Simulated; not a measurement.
# Rb3Sn: one candidate structure

Where does Rb3Sn go from the start given, Cu3Au (L1_2) type (Pm-3m, No. 221)?

Computed with an electronic-structure code (DFT PBE, scalar-relativistic, plane waves, PAW, unless a step's input says otherwise).

**1. The starting structure**

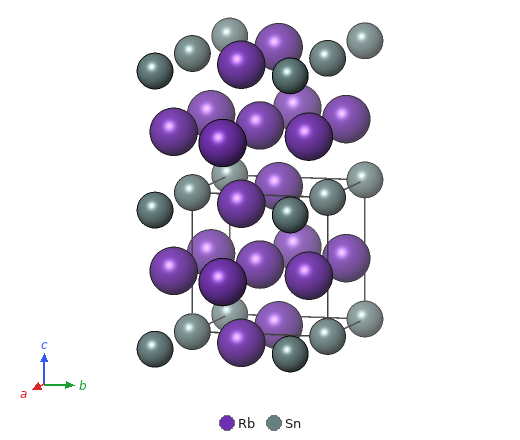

The starting structure, seen slightly off an axis (rubidium purple, tin teal). 2×1×2 cells are drawn. Atoms on the faces are drawn again on the opposite ones.

Structure file:

```xyz
4
Lattice="5.8490 0.0000 0.0000 0.0000 5.8490 0.0000 0.0000 0.0000 5.8490" Properties=species:S:1:pos:R:3 pbc="T T T"
Rb    0.0000    2.9245    2.9245
Rb    2.9245    0.0000    2.9245
Rb    2.9245    2.9245    0.0000
Sn    0.0000    0.0000    0.0000
```

**2. Probe: one point at the start**

Input file input.yaml:

```yaml
crystal:
  lattice:
    - [5.8490445344, 0.0, 0.0]
    - [0.0, 5.8490445344, 0.0]
    - [0.0, 0.0, 5.8490445344]
  atoms:
    - { symbol: Rb, position: [0.0, 0.5, 0.5] }
    - { symbol: Rb, position: [0.5, 0.0, 0.5] }
    - { symbol: Rb, position: [0.5, 0.5, 0.0] }
    - { symbol: Sn, position: [0.0, 0.0, 0.0] }
basis:
  ecutwfc: 420
kpoints:
  mp_grid: { grid: [4, 4, 4] }
hamiltonian:
  xc: pbe
scf:
  occupations: { method: gaussian, width: 0.1 }
  lower_state_search: "off"
output:
  forces: true
  stress: true
  eigenvalues: true
```

On the command line:

```sh
$ dft run input.yaml --threads 1 --pin off --max-ram 2560MiB --backend cpu --events-out ev --progress --plain --runs-dir out
```

Standard output, cut to the lines that bear on the results:

```text
Warning: RAYON_NUM_THREADS=1 ignored (pool sized by the plan → 1); use --threads N
[...]
Pseudopotentials: kind: paw
Pseudopotential: Rb, paw, valence charge 9, recommended cutoff 420 eV (normal), Rb.paw
Pseudopotential: Sn, paw, valence charge 14, recommended cutoff 420 eV (normal), Sn.paw
Functional definition: PBE
[...]
Crystal: 4 atoms, lattice volume = 200.104 Å³
Basis set: ecut = 420 eV, 3887 PW (Γ), exchange–correlation on 80×80×80 points (8 copies of the dense FFT grid, shifted against one another)
Bands: 25, of which v1, the nominal top of the filled ones, is band 21 counted from 1 (20 counted from 0)
Symmetry: 48 space group operations
Space group: Pm-3m (ITA 221), of the structure as read, at distance tolerance 5.8e-5 Å
k-points: 10 of 64
[...]
SCF iter   1: F=—  HF=-15825.977040 eV  |F-HF|=—  |Δ(HF+E_count)|=         —  Δρ=8.16e-4  dr2=3.12e-3  ethr=1.77e-3  ⟨swp⟩=7.7  Hψ=1232  notcnv=0
[...]
SCF iter   7: F=-15825.977333 eV  HF=-15825.977333 eV  |F-HF|=9.50e-9  |Δ(HF+E_count)|=   9.72e-8  Δρ=3.19e-6  dr2=4.23e-8  ethr=2.44e-10  ⟨swp⟩=5.7  Hψ=1407  notcnv=0
[...]
SCF converged after 7 iterations
Free energy (F): -15825.977333 eV
[...]
E sigma→0 (E₀):  -15825.962859 eV
Entropy (-TS):   -0.028948 eV (-7.237 meV/atom)
Fermi energy:    4.662910 eV
[...]
--- Forces (eV/Å), atoms counted from 1 ---
  atom   1  Rb    -0.00000000     0.00000000    -0.00000000
  atom   2  Rb    -0.00000000    -0.00000000    -0.00000000
  atom   3  Rb    -0.00000000    -0.00000000    -0.00000000
  atom   4  Sn    -0.00000000     0.00000000     0.00000000
[...]
--- Stress (GPa, compression-positive) ---
        0.462283       0.000000       0.000000
        0.000000       0.462283       0.000000
        0.000000       0.000000       0.462283
  P = ⅓ Tr σ = 0.4623 GPa (4.623 kbar)
--- Band table (eV; the first three rows and the last of 10) ---
  k-point 0: bands = ["-23.8060", "-23.7509", "-23.7509", "-16.0664", "-16.0664", "-16.0664", "-16.0634", "-16.0634", "-8.1646", "-8.1646", "-8.1646", "-7.7709", "-7.7709", "-7.7709", "-7.7244", "-7.7244", "-7.7244", "-1.6465", "3.6332", "4.9772", "4.9772", "4.9772", "6.1997", "6.1997", "6.9308"]
[...]
```

Run time: 3.3 s. Hardware: 1 thread of Arm Neoverse V1, shared host; peak memory 0.38 GiB.

Read-out: pressure 0.5 GPa, largest force 0.00 eV/Å, gap on this mesh none (metal). The gap decides the next run's mesh: 8×8×8 points.

**3. The relaxation**

input.yaml, as its differences from that of step 2:

```diff
@@ -13,3 +13,3 @@
 kpoints:
-  mp_grid: { grid: [4, 4, 4] }
+  mp_grid: { grid: [8, 8, 8] }
 hamiltonian:
@@ -18,3 +18,2 @@
   occupations: { method: gaussian, width: 0.1 }
-  lower_state_search: "off"
 output:
@@ -23 +22,6 @@
   eigenvalues: true
+relax:
+  adjacent_minimum: "off"
+  f_tol: 0.01
+  max_steps: 80
+  cell: { stress_tol: 0.05 }
```

On the command line:

```sh
$ dft run input.yaml --threads 1 --pin off --max-ram 2560MiB --backend cpu --events-out ev --progress --plain --runs-dir out
```

Standard output, cut to the lines that bear on the results:

```text
Warning: RAYON_NUM_THREADS=1 ignored (pool sized by the plan → 1); use --threads N
[...]
Pseudopotentials: kind: paw
Pseudopotential: Rb, paw, valence charge 9, recommended cutoff 420 eV (normal), Rb.paw
Pseudopotential: Sn, paw, valence charge 14, recommended cutoff 420 eV (normal), Sn.paw
Functional definition: PBE
[...]
Crystal: 4 atoms, lattice volume = 200.104 Å³
Basis set: ecut = 420 eV, 3887 PW (Γ), exchange–correlation on 80×80×80 points (8 copies of the dense FFT grid, shifted against one another)
Bands: 25, of which v1, the nominal top of the filled ones, is band 21 counted from 1 (20 counted from 0)
Symmetry: 48 space group operations
Space group: Pm-3m (ITA 221), of the structure as read, at distance tolerance 5.8e-5 Å
k-points: 35 of 512
[...]
SCF iter   1: F=—  HF=-15825.951419 eV  |F-HF|=—  |Δ(HF+E_count)|=         —  Δρ=8.60e-4  dr2=4.15e-3  ethr=1.77e-3  ⟨swp⟩=7.1  Hψ=4215  notcnv=0
[...]
        0.030767       0.000000       0.000000
        0.000000       0.030767      -0.000000
        0.000000      -0.000000       0.030767
  P = ⅓ Tr σ = 0.0308 GPa (0.308 kbar)
--- Band table (eV; the first three rows and the last of 35) ---
[... band rows left out ...]
[...]
--- Relaxed structure (3 steps of the walk, 3 accepted, 1 SCFs on fresh bases) ---
  F+E_penalty+E_count = -15825.97200329 eV   max|allowed force component| = 2.426e-29 eV/Å   (the final SCF, on the basis selected at the relaxed cell)
  cell:  # Å, volume = 212.6578 Å³
    - [5.968892744092421, -1.2889687388216655e-34, 0.0]
    - [-1.2889687388216655e-34, 5.968892744092421, -9.62964972193618e-35]
    - [0.0, -9.62964972193618e-35, 5.968892744092421]
  atoms:
    - { symbol: Rb, position: [-2.40094584577852e-36, 0.49999999999999994, 0.49999999999999994] }
    - { symbol: Rb, position: [0.49999999999999994, -6.431104944653455e-37, 0.49999999999999994] }
    - { symbol: Rb, position: [0.49999999999999994, 0.49999999999999994, -6.431104944865579e-37] }
    - { symbol: Sn, position: [-2.4009458456786974e-36, 8.574806593324643e-37, 7.288585603994656e-37] }
```

Wall time 43 s (1 thread of Arm Neoverse V1, shared host); peak memory 0.48 GiB.

Relaxation path:

| step | energy from step 1 (eV/cell) | largest force component (eV/Å) | pressure (GPa) | volume (Å³) |
| --- | --- | --- | --- | --- |
| 1 | 0.0000 | 0.0000 | 0.51 | 200.10 |
| 2 | -0.0089 | 0.0000 | 0.37 | 203.34 |
| 3 | -0.0201 | 0.0000 | 0.03 | 212.66 |
| 4 | -0.0203 | 0.0000 | 0.03 | 212.66 |

Step 1 is the start. Step 4 repeats the geometry before it on a plane-wave basis chosen anew for that cell, so its energy need not be comparable with the rows above.

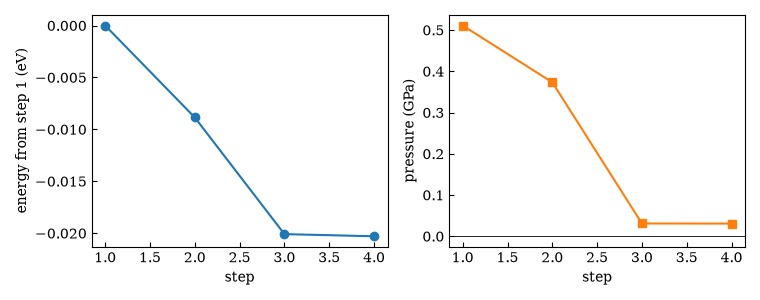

Energy and pressure along the relaxation.

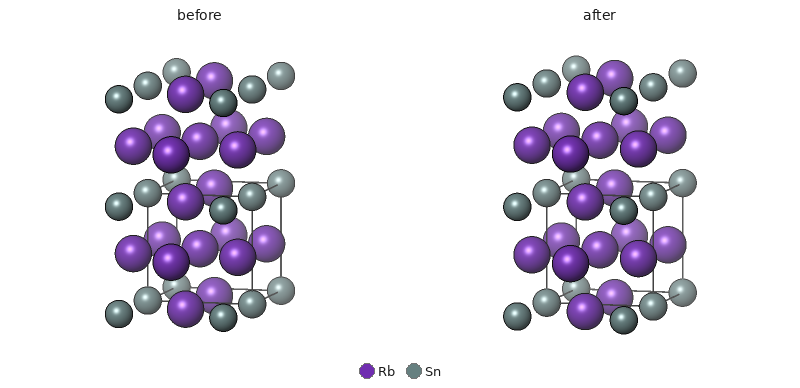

The structure before (left) and after (right) the relaxation, drawn at the same scale.

|  | before | after | change |
| --- | --- | --- | --- |
| a (Å) | 5.849 | 5.969 | +2.0 % |
| b (Å) | 5.849 | 5.969 | +2.0 % |
| c (Å) | 5.849 | 5.969 | +2.0 % |
| volume (Å³/atom) | 50.03 | 53.16 | +6.3 % |
| shortest distance (Å) | 4.136 | 4.221 | +2.0 % |
| space group (0.01 Å) | Pm-3m | Pm-3m | same |

Forces and stress were held to the start's 48 operations: a distortion of lower symmetry was not tested.

**4. Relaxation repeated from the new cell**

input.yaml, as its differences from that of step 3:

```diff
@@ -2,5 +2,5 @@
   lattice:
-    - [5.8490445344, 0.0, 0.0]
-    - [0.0, 5.8490445344, 0.0]
-    - [0.0, 0.0, 5.8490445344]
+    - [5.9688927441, 0.0, 0.0]
+    - [0.0, 5.9688927441, 0.0]
+    - [0.0, 0.0, 5.9688927441]
   atoms:
```

On the command line:

```sh
$ dft run input.yaml --threads 1 --pin off --max-ram 2560MiB --backend cpu --events-out ev --progress --plain --runs-dir out
```

Standard output, cut to the lines that bear on the results:

```text
Warning: RAYON_NUM_THREADS=1 ignored (pool sized by the plan → 1); use --threads N
[...]
Pseudopotentials: kind: paw
Pseudopotential: Rb, paw, valence charge 9, recommended cutoff 420 eV (normal), Rb.paw
Pseudopotential: Sn, paw, valence charge 14, recommended cutoff 420 eV (normal), Sn.paw
Functional definition: PBE
[...]
Crystal: 4 atoms, lattice volume = 212.658 Å³
Basis set: ecut = 420 eV, 4139 PW (Γ), exchange–correlation on 80×80×80 points (8 copies of the dense FFT grid, shifted against one another)
Bands: 25, of which v1, the nominal top of the filled ones, is band 21 counted from 1 (20 counted from 0)
Symmetry: 48 space group operations
Space group: Pm-3m (ITA 221), of the structure as read, at distance tolerance 6.0e-5 Å
k-points: 35 of 512
[...]
SCF iter   1: F=—  HF=-15825.972128 eV  |F-HF|=—  |Δ(HF+E_count)|=         —  Δρ=9.29e-4  dr2=7.89e-3  ethr=1.77e-3  ⟨swp⟩=7.1  Hψ=4188  notcnv=0
[...]
  atom   1  Rb     0.00000000     0.00000000    -0.00000000
  atom   2  Rb     0.00000000    -0.00000000    -0.00000000
  atom   3  Rb     0.00000000     0.00000000    -0.00000000
  atom   4  Sn    -0.00000000     0.00000000     0.00000000
[...]
--- Stress (GPa, compression-positive) ---
        0.030768      -0.000000       0.000000
       -0.000000       0.030768       0.000000
        0.000000       0.000000       0.030768
  P = ⅓ Tr σ = 0.0308 GPa (0.308 kbar)
--- Band table (eV; the first three rows and the last of 35) ---
[... band rows left out ...]
[...]
--- Relaxed structure (1 steps of the walk, 1 accepted, 1 SCFs on fresh bases) ---
  F+E_penalty+E_count = -15825.97200329 eV   max|allowed force component| = 1.405e-29 eV/Å   (the final SCF, on the basis selected at the relaxed cell)
  cell:  # Å, volume = 212.6578 Å³
    - [5.9688927441, 0.0, 0.0]
    - [0.0, 5.9688927441, 0.0]
    - [0.0, 0.0, 5.9688927441]
  atoms:
    - { symbol: Rb, position: [0.0, 0.5, 0.5] }
    - { symbol: Rb, position: [0.5, 0.0, 0.5] }
    - { symbol: Rb, position: [0.5, 0.5, 0.0] }
    - { symbol: Sn, position: [0.0, 0.0, 0.0] }
```

Run time: 23 s. Hardware: 1 thread of Arm Neoverse V1, shared host; peak memory 0.47 GiB.

Relaxation path:

| step | E - E(step 1) (eV/cell) | largest force component (eV/Å) | pressure (GPa) | volume (Å³) |
| --- | --- | --- | --- | --- |
| 1 | 0.0000 | 0.0000 | 0.03 | 212.66 |
| 2 | 0.0000 | 0.0000 | 0.03 | 212.66 |

Step 1 is the start. Step 2 repeats the geometry before it on a plane-wave basis chosen anew for that cell, so its energy need not be comparable with the rows above.

|  | before | after | change |
| --- | --- | --- | --- |
| a (Å) | 5.969 | 5.969 | 0.0 % |
| b (Å) | 5.969 | 5.969 | 0.0 % |
| c (Å) | 5.969 | 5.969 | 0.0 % |
| volume (Å³/atom) | 53.16 | 53.16 | 0.0 % |
| shortest distance (Å) | 4.221 | 4.221 | 0.0 % |
| space group (0.01 Å) | Pm-3m | Pm-3m | same |

Forces and stress were held to the start's 48 operations: a distortion of lower symmetry was not tested.

**5. Results**

Formation energies count from the elements, computed with the same settings in runs not shown here.

```
                          quantity                                                                      value
                              cell  a = 5.969 Å, b = 5.969 Å, c = 5.969 Å, α = 90.00°, β = 90.00°, γ = 90.00°
                       space group                                                            Pm-3m (No. 221)
                            volume                                                              53.16 Å³/atom
                   gap on the mesh                                                               none (metal)
formation energy from the elements                                                             +0.077 eV/atom
```

In words: The space group stayed Pm-3m, and from the first guess the volume went from 50.03 to 53.16 Å³/atom. The formation energy of +0.08 eV/atom is positive, so the elements lie lower than this structure; another structure of the compound can lie lower.
